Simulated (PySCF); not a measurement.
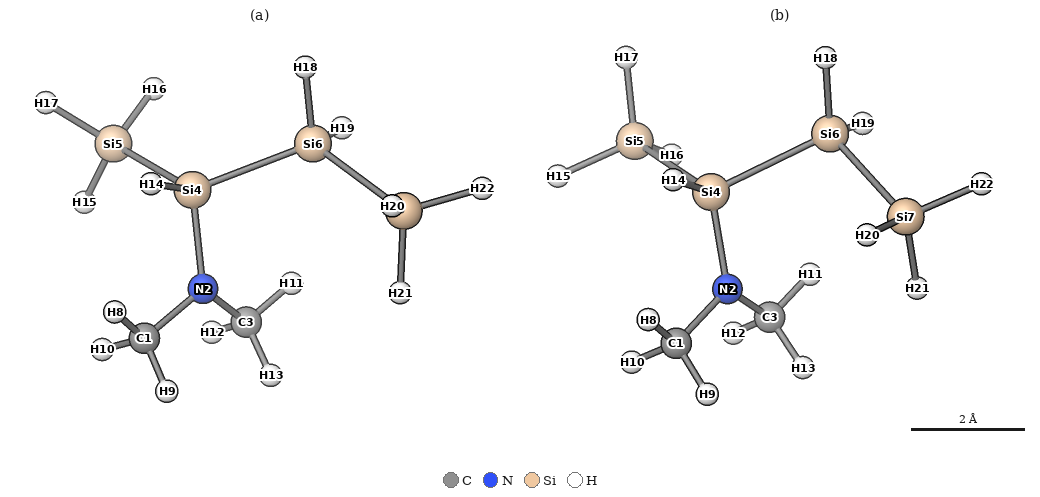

The structure of C₂H₁₅NSi₄ before (left) and after (right) a relaxation, at one scale.

A ball-and-stick model, seen at a tilt.

The start comes from GFN2-xTB. Its atoms were then displaced at random by about 0.01 Å.

Theory: PySCF 2.14.0, density-fitted response routines, PBE0-D3(BJ)/def2-SVP geometry optimisation, gas phase. 

### What changed between the two?

The atom that moves furthest after the best rigid fit is H17 (1.36 Å). By element the largest moves are H 1.36 Å, Si 0.34 Å, C 0.24 Å, N 0.09 Å. Among the contacts that change: Si4–Si6 2.291 → 2.349 Å, Si7–H20 1.449 → 1.495 Å, C1–H9 1.062 → 1.105 Å, C3–H12 1.077 → 1.110 Å. Bond angles that change, for instance: Si4–Si6–Si7 119.8° → 104.4°, Si5–Si4–Si6 118.8° → 111.2°, N2–Si4–H14 99.5° → 106.8°. Among other motions, groups turn about Si4–Si5 by about 55°, Si6–Si7 by about 25°. After 27 geometry steps the energy has fallen by 43.7 kJ/mol.

The PBE0-D3(BJ)/def2-SVP geometry optimisation behind this (22 atoms in its input) took 6.9 min of wall time on one thread of Intel Xeon 6975P-C, with a peak memory of 0.92 GiB. The host was shared, so the time is rough.
